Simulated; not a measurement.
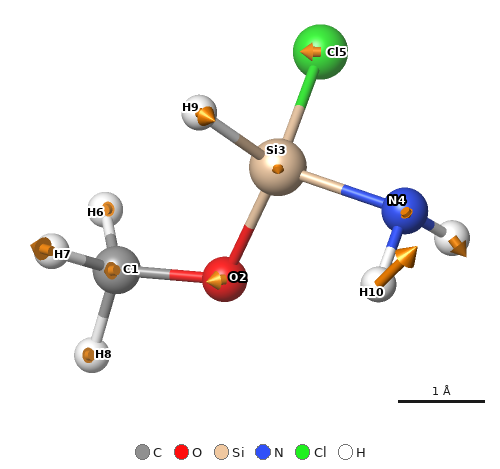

A relaxation of CH$_{6}$ClNOSi (coarse preliminary run). The starting structure is drawn; orange arrows show the displacements, at their true length. The two geometries are superimposed by the best rigid fit.

A ball-and-stick model, seen at a tilt.

The start comes from a force field.

Method: RKS PBE-D4/def2-SVP. Set-up: force threshold 0.03 eV/Å; at most 200 steps.

What happened in the run?

Answer. Over 14 accepted moves (16 points after the start) the energy falls by 13.8 kcal/mol. Largest force component: 3.9 eV/Å at the start, 0.026 eV/Å at the end. The line search rejected the trial steps at points 4, 8 of the run, counted from 0. The forces were under the threshold at step 12 (counted from 0), but the run went on from there. The largest move after the best rigid fit is that of an H atom, 0.73 Å. Largest moves by element: H 0.73 Å, O 0.25 Å, Cl 0.25 Å, C 0.22 Å, N 0.12 Å, Si 0.10 Å. Among the contacts that change: H–N 0.945 → 1.023 Å, C–O 1.360 → 1.416 Å, O–Si 1.627 → 1.671 Å, H–N 1.063 → 1.023 Å. Bond angles that change, for instance: Si–N–H 101.3° → 119.1°, Si–N–H 107.9° → 120.9°, C–O–Si 117.1° → 125.7°. Among other motions, groups turn about O–Si by about 20°. The run took roughly 2.3 core-minutes on a shared host.
